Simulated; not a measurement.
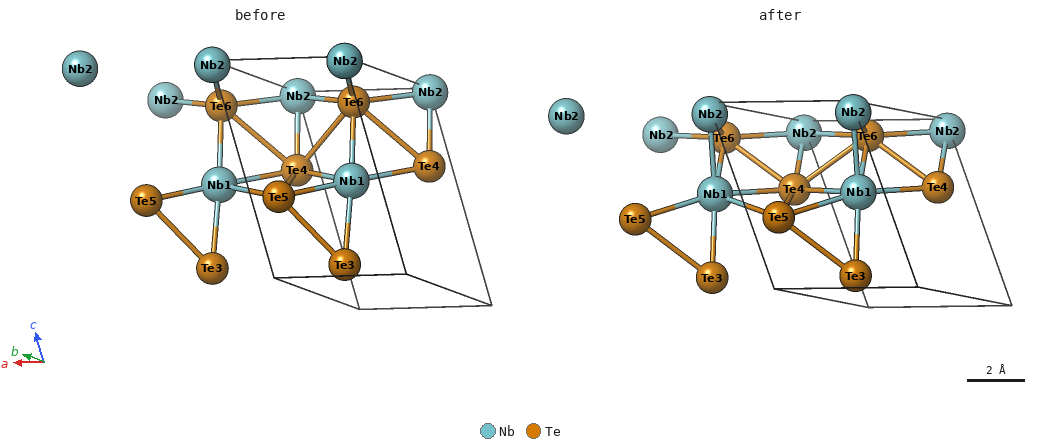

The structure of crystalline NbTe2 (built on the fluorite_225 type) (coarse preliminary run) before (left) and after (right) a relaxation, at one scale.

The picture is a ball-and-stick view of the cell of the calculation, reduced to other axes, repeated 2 × 1 × 1 with one cell outlined, seen from a free direction. Lengths and directions refer to the drawn axes.

Method: DFT PBE, scalar-relativistic, plane waves, PAW. Settings: plane-wave cutoff 420 eV; k-point mesh 6 × 6 × 6; occupations gaussian; smearing width 0.1 eV; no spin polarisation; cell and atoms relaxed; force threshold 0.015 eV/Å; at most 120 steps.

Describe what moved and what it gained.

Answer. The run was cut off at its time limit before the relaxation converged, so the last structure is only a point on the way. The largest move relative to the cell is that of Te6, 0.56 Å along [1 −3 0]. By element the largest moves are Te 0.56 Å, Nb 0.46 Å. The volume changes by −5.3 %, with a 4.795 → 5.174 Å (+7.9 %), b 4.821 → 5.010 Å (+3.9 %), c 8.166 → 7.329 Å (−10.3 %), α 75.6° → 83.3°, β 73.9° → 69.1°, γ 63.2° → 59.1°. Among the contacts that change: Nb1–Nb2 4.537 → 2.932 Å, Nb2–Te3 2.818 → 3.154 Å, Nb1–Te5 2.852 → 3.156 Å, Te4–Te6 3.522 → 3.240 Å. New bonds form: Nb1–Nb2 (4.54 → 2.93 Å). Within 0.06 Å the space group is P1 at the start and C2/m at the end; at a tighter tolerance small leftover displacements or strains of the cell lower it. Over 7 geometry steps the energy falls by 1.054 eV per cell of the calculation. Largest force component: 0.71 eV/Å at the start, 0.17 eV/Å at the end. The pressure goes from 1.45 to −0.84 GPa. The run took 18 min on 1 thread of Arm Neoverse V1, on a shared host, peak memory 0.92 GiB.
